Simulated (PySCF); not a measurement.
# Run report: Si10H10O15, excited-state calculation

Si10H10O15, computed with TDA PBE0/def2-SV(P), vertical, gas phase, core orbitals frozen in the response (PySCF 2.14.0).

Some settings of this run were made unusual or wrong on purpose. The geometry comes from this level: GFN2-xTB.

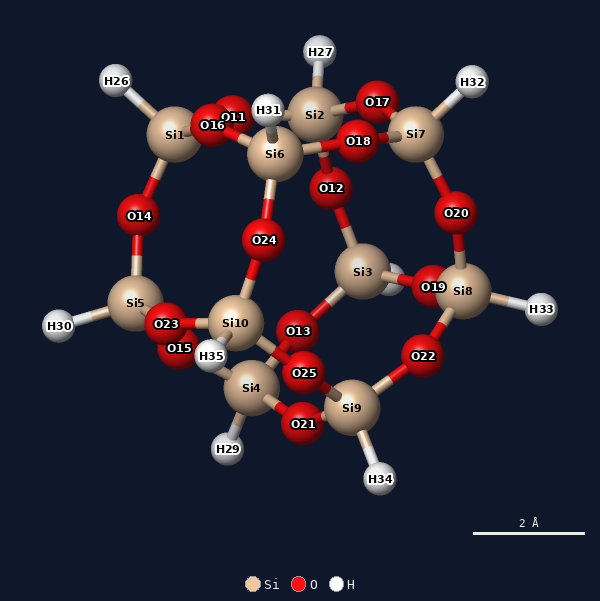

**Figure 1.** The structure (ball-and-stick view, seen at a tilt; atoms are numbered from 1 in the order of the input). Bond lengths as drawn: H–Si 1.45 Å and O–Si 1.61 Å.

### Input
```
{"job": {"kind": "uv", "basis": "def2-SV(P)", "grid": 1, "kgrid": 1, "vcut": null, "nstates": 3, "ntriplets": 0, "tda": true, "delta": ["ip_vertical"], "pop": false, "xc": "PBE0", "scf": {"guess": "1e", "max_cycle": 59}}, "charge": 0, "multiplicity": 1}
Si     2.660333     0.000405     1.545517
Si     0.822084     2.531172     1.544375
Si    -2.152878     1.564693     1.545451
Si    -2.153013    -1.562719     1.545527
Si     0.821694    -2.529819     1.545868
Si     2.660408     0.000031    -1.544700
Si     0.822366     2.530994    -1.545533
Si    -2.152462     1.564397    -1.545065
Si    -2.152404    -1.563394    -1.544594
Si     0.822100    -2.530655    -1.544109
O      1.821065     1.323974     1.920435
O     -0.696195     2.143240     1.920129
O     -2.253060     0.000955     1.921978
O      1.822190    -1.323666     1.921174
O     -0.696211    -2.140142     1.920713
O      3.128817     0.000128     0.000453
O      0.966821     2.976294    -0.000584
O      1.821737     1.323808    -1.920737
O     -2.531939     1.838985     0.000132
O     -0.695999     2.142945    -1.920816
O     -2.531671    -1.837244     0.000475
O     -2.251335     0.000392    -1.921045
O      0.966951    -2.975428     0.001030
O      1.821757    -1.323910    -1.920451
O     -0.695923    -2.141774    -1.919783
H      3.866097     0.001286     2.342997
H      1.194934     3.677831     2.341822
H     -3.128107     2.274184     2.342792
H     -3.128087    -2.271934     2.342912
H      1.193182    -3.676609     2.343706
H      3.866318     0.000164    -2.342480
H      1.195305     3.676922    -2.343748
H     -3.128416     2.273245    -2.342419
H     -3.127899    -2.271868    -2.342168
H      1.194681    -3.677352    -2.341717
```

The first line tells a small driver script what to run in PySCF; the rest is the geometry in Å.

Run on 2 CPU threads, shared host.

Launched with:
```bash
OMP_NUM_THREADS=2 python <driver script> task.json out
```

### Output
```
final grid: 152596 points
cycle   1  E = -3758.0964533019  dE =  1.053e+02  |g| = 2.094e+01  |ddm| = 2.293e+02
cycle   2  E = -3911.8633283529  dE = -1.538e+02  |g| = 1.754e+01  |ddm| = 2.284e+02
cycle   3  E = -3940.7883818711  dE = -2.893e+01  |g| = 1.296e+01  |ddm| = 3.007e+01
cycle   4  E = -3642.4501554262  dE =  2.983e+02  |g| = 2.476e+01  |ddm| = 4.985e+01
cycle   5  E = -4017.3586784709  dE = -3.749e+02  |g| = 4.856e+00  |ddm| = 4.593e+01
cycle   6  E = -4024.4545960133  dE = -7.096e+00  |g| = 2.981e+00  |ddm| = 8.681e+00
cycle   7  E = -4026.2948373671  dE = -1.840e+00  |g| = 1.228e+00  |ddm| = 3.949e+00
cycle   8  E = -4026.5300662012  dE = -2.352e-01  |g| = 5.434e-01  |ddm| = 1.240e+00
cycle   9  E = -4026.5845210986  dE = -5.445e-02  |g| = 9.844e-02  |ddm| = 4.647e-01
cycle  10  E = -4026.5862067959  dE = -1.686e-03  |g| = 4.737e-02  |ddm| = 1.124e-01
cycle  11  E = -4026.5866128371  dE = -4.060e-04  |g| = 1.043e-02  |ddm| = 4.195e-02
cycle  12  E = -4026.5866318888  dE = -1.905e-05  |g| = 6.096e-03  |ddm| = 1.128e-02
cycle  13  E = -4026.5866347565  dE = -2.868e-06  |g| = 7.144e-04  |ddm| = 4.822e-03
cycle  14  E = -4026.5866375974  dE = -2.841e-06  |g| = 3.088e-04  |ddm| = 8.377e-04
cycle  15  E = -4026.5866332508  dE =  4.347e-06  |g| = 9.707e-05  |ddm| = 3.002e-04
converged SCF energy = -4026.5866332508
Vertical ionisation energy (delta-SCF) = 10.7554 eV   <S^2> = 0.752

Static polarisability (au): isotropic 189.280, principal 181.893 192.969 192.977

Singlet excitations
state   eV       nm        f      main configurations
  1   8.2406    150.5   0.00000   H->L 0.85, H-1->L 0.08
  2   8.2426    150.4   0.00000   H-1->L 0.85, H->L 0.08
  3   8.6177    143.9   0.00001   H-2->L 0.98
```

### Outcome

| quantity | value |
| --- | --- |
| outcome | converged |
| total energy | −4026.586633 hartree |
| HOMO | −9.47 eV |
| LUMO | −0.10 eV |
| dipole moment | 0.01 D |
| mean polarisability | 189.28 a.u. |
| vertical ionisation energy | 10.76 eV |
| lowest excitation | 8.24 eV |
| wall time | 2.2 min (CPU time 4.3 min) |
| peak memory | 1.7 GiB |

### Diagnosis

Some settings of this run were drawn to be unusual or wrong; see grid = 1. It converged; results that depend on the unusual settings are not reference values.

Hardware used: 2 threads of Intel Xeon Platinum 8488C. The machine was shared with other jobs.
